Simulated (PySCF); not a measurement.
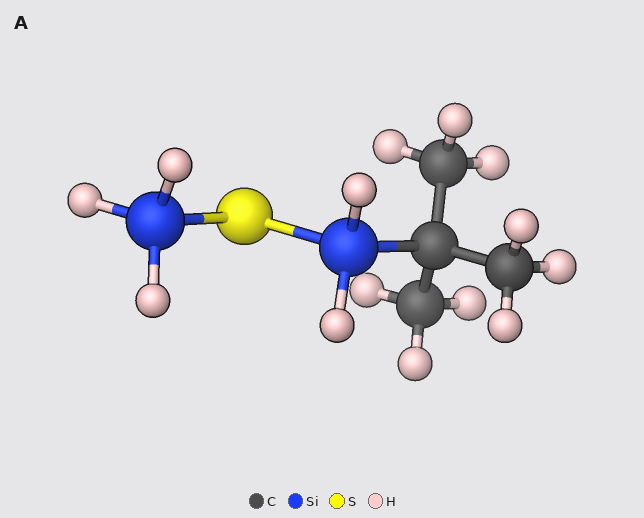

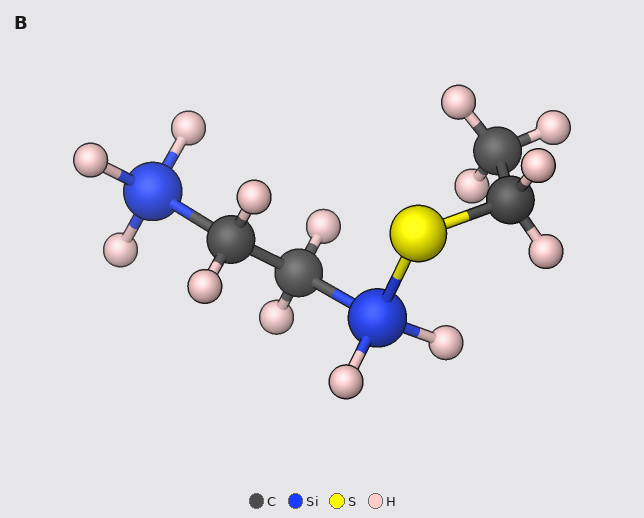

2 stationary structures of one formula. Geometries: GFN2-xTB. Electronic energies: PBE0/pcSseg-1 (PySCF 2.14.0), without zero-point energy. No frequency run is at hand to confirm each as a minimum. Each is one conformer, not always the lowest.

**How are they related?**

They are constitutional isomers of C4H14SSi2: A `CC(C)(C)[SiH2]S[SiH3]`, B `CCS[SiH2]CC[SiH3]`.

**Which is lowest in energy, and by how much?**

A is lowest; B lies 0.801 eV above it.

The geometry is semi-empirical. Around Si such bond lengths and angles can be off by a tenth of an ångström or more and by several degrees, and values that hang on the shape move with them.

Time and hardware: two timed runs behind this (PBE0/pcSseg-1 NMR shielding; inputs of 21 atoms) took 66 s of wall time each, on one thread of Arm Neoverse N1. The hosts were shared, so the times are rough.
